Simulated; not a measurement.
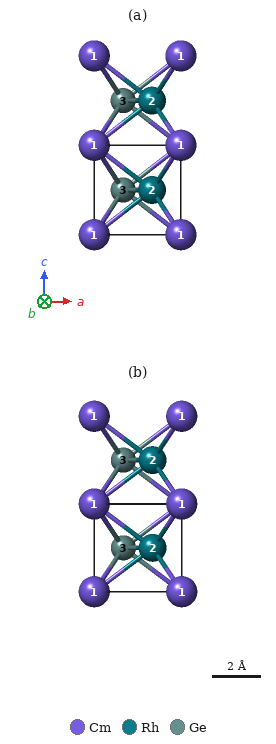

The structure of a crystal of CmGeRh (built on the BaPtSb type) (coarse preliminary run) before (top) and after (bottom) a relaxation, at one scale.

The picture is a ball-and-stick view of the cell of the calculation, repeated 1 × 1 × 2 with one cell outlined, seen along the b axis.

Case: volume 19.547 Å^3/atom.

These are results of DFT PBEsol, scalar-relativistic, plane waves, PAW, not measurements. Set-up: plane-wave cutoff 420 eV; k-point mesh 6 × 6 × 4; occupations gaussian; smearing width 0.05 eV; collinear spin; cell relaxed at fixed volume; force threshold 0.04 eV/Å; at most 40 steps.

Question: Summarise the run.

Answer: The energy falls by 2.2 meV per atom in 2 accepted moves (3 points after the start). All forces vanish by symmetry, so only the cell relaxes. Pressure: 1.22 GPa at the start and 0.25 GPa at the end. The SCF was repeated once at an unchanged geometry on a basis and grid sized afresh for the cell, which shifted the energy by less than 0.05 meV per atom at most. The atoms keep their places relative to the cell (all moves are under 0.005 Å). The drawn cell changes at constant volume: a = b 4.232 → 4.272 Å (+1.0 %), c 3.781 → 3.710 Å (−1.9 %). Some distances before and after: Rh2–Ge3 2.443 → 2.467 Å. The space group stays P-6m2 (No. 187). The run may lie on a higher electronic state than the lowest, so the end point isn't shown to be the ground-state structure.

Limits of the set-up: the k-point mesh may be coarse for a cell with partly filled bands.

Run time: the PBEsol fixed-volume relaxation behind this (3 atoms in its input) needed 42 s on 4 threads (processor not recorded). The program was a development build.
